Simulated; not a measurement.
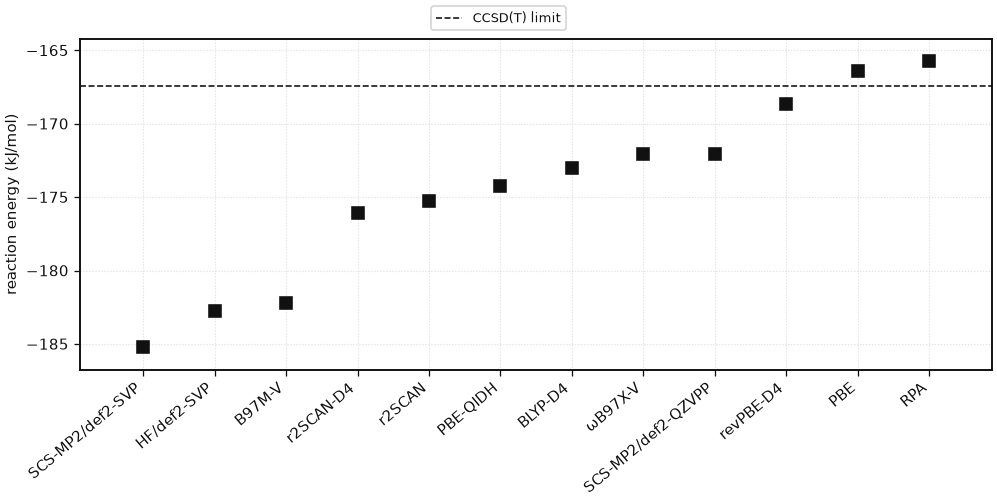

Electronic reaction energy of ZnBH₂Cl (Cl[BH][ZnH]) + CH₅N (CN) → CH₅BClN (CNBCl) + ZnH₂ ([ZnH2]) (SMILES in brackets) at several levels (functionals in def2-TZVPP unless a basis is named), isolated molecules at PBE0-D4 triple-zeta geometries, minima by their frequencies, no zero-point or thermal terms. The line is frozen-core CCSD(T) at the basis limit (MP2 extrapolated from triple and quadruple zeta, plus CCSD(T) less MP2 in a smaller set). Choice of cores on heavy atoms: Zn/Cu 3s3p. PBE-QIDH and RPA hold a correlation term that converges slowly with the basis, so part of the distance to the limit is basis error. No dispersion term is added to r2SCAN, PBE-QIDH and PBE. The distance of SCS-MP2/def2-SVP, HF/def2-SVP and SCS-MP2/def2-QZVPP to the limit includes basis error. The limit lies 4.3 kJ/mol from CCSD(T)/def2-TZVPP, so the line itself is uncertain by a part of that.

What do zero-point energy and temperature add?

Zero-point change −5.4 kJ/mol; at 298.15 K and 1 bar the CCSD(T) limit plus thermal terms gives an enthalpy of reaction of −173.1 and a free energy of −162.4 kJ/mol (harmonic PBE0-D4 modes, ideal gas).

Which level comes closest to the line (CCSD(T) limit), and which misses most?

Closest PBE (−166.4 kJ/mol), against −167.4 kJ/mol; farthest SCS-MP2/def2-SVP (−185.2 kJ/mol).

Note: no scalar relativity up to krypton; one conformer of each flexible molecule.
